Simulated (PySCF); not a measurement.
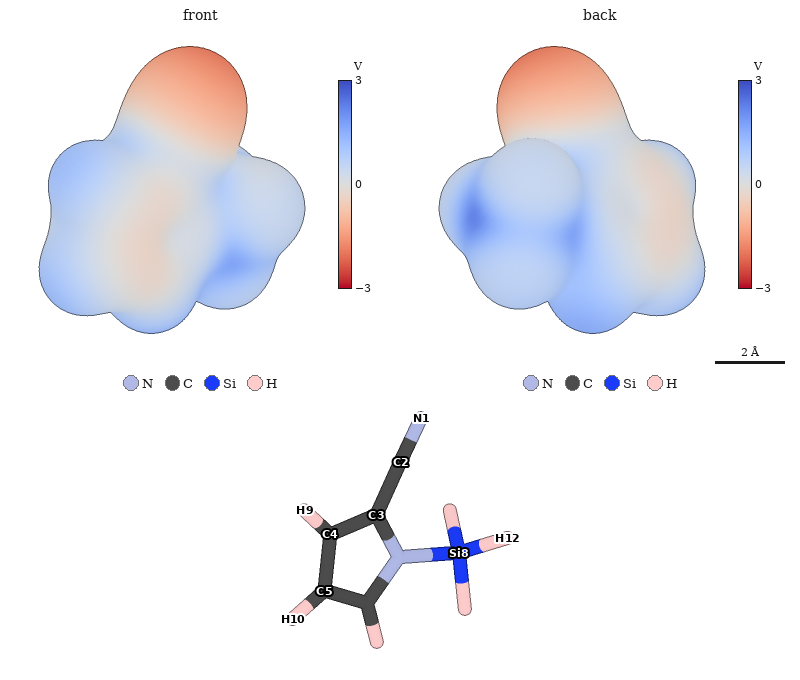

The picture shows: C₅H₆N₂Si (SMILES N#Cc1cccn1[SiH3]). The molecular electrostatic potential painted on the density surface at 0.002 e/bohr³, seen from the front and from behind; the colour scale runs from red (negative) to blue (positive). The bare structure is drawn below in the same view.

Geometry: PBE0-D3(BJ)/def2-SVP.

Theory: B3LYP/def2-SVPD, SCF density, gas phase (PySCF).

```yaml
atoms:
  - { symbol: N, position_ang: [-1.1897, 2.8966, 0.7659] }
  - { symbol: C, position_ang: [-0.4719, 2.0406, 0.4469] }
  - { symbol: C, position_ang: [0.3785, 0.9780, 0.0548] }
  - { symbol: C, position_ang: [1.7590, 0.9387, -0.0632] }
  - { symbol: C, position_ang: [2.0970, -0.3656, -0.4897] }
  - { symbol: C, position_ang: [0.9176, -1.0712, -0.6161] }
  - { symbol: N, position_ang: [-0.1379, -0.2630, -0.2856] }
  - { symbol: Si, position_ang: [-1.8686, -0.7159, -0.3006] }
  - { symbol: H, position_ang: [2.4315, 1.7688, 0.1406] }
  - { symbol: H, position_ang: [3.0957, -0.7506, -0.6839] }
  - { symbol: H, position_ang: [0.7522, -2.1035, -0.9195] }
  - { symbol: H, position_ang: [-2.5940, 0.1437, -1.2725] }
  - { symbol: H, position_ang: [-2.4300, -0.5560, 1.0664] }
  - { symbol: H, position_ang: [-1.8714, -2.1406, -0.7270] }
```

Where is the surface potential most negative and most positive?

Answer. The most negative region (about −1.8 V) lies over N1, the most positive (about +2.0 V) over Si8. N1 is a likely acceptor of a hydrogen bond.

The TDDFT B3LYP/def2-SVPD run behind this (14 atoms in its input) needed 6.5 min on one thread of Arm Neoverse N1, with a peak memory of 0.89 GiB. The host was shared with other jobs.
